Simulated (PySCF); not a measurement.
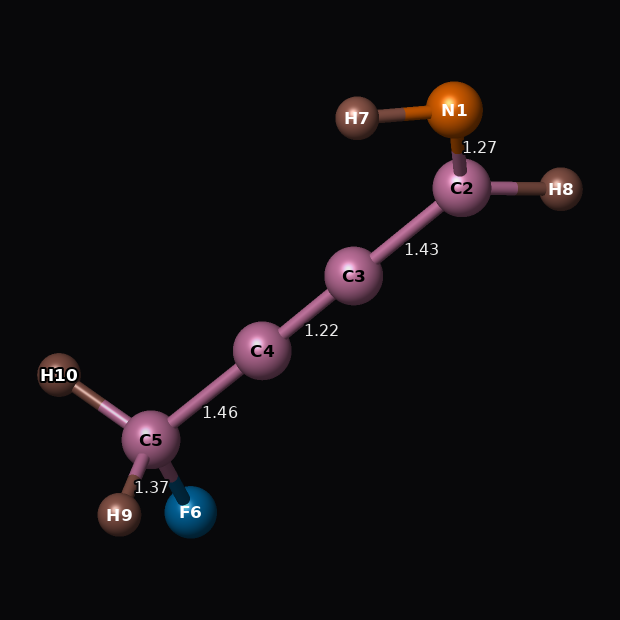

Bond lengths are marked in Å; every bond is drawn as one stick. Computed geometry: PBE0-D3(BJ)/def2-SVP optimisation. No frequency run is at hand to confirm it as a minimum.

> Which of the marked bonds are single, double, triple or aromatic?

N1–C2 double; C2–C3 single; C3–C4 triple; C4–C5 single; C5–F6 single.

> Write the SMILES.

[H]/N=C\C#CCF

Run time: the PBE0-D3(BJ)/def2-SVP geometry optimisation behind this (10 atoms in its input) took 25 s on one thread of Arm Neoverse V1, with a peak memory of 0.41 GiB. The host was shared, so the time is rough.
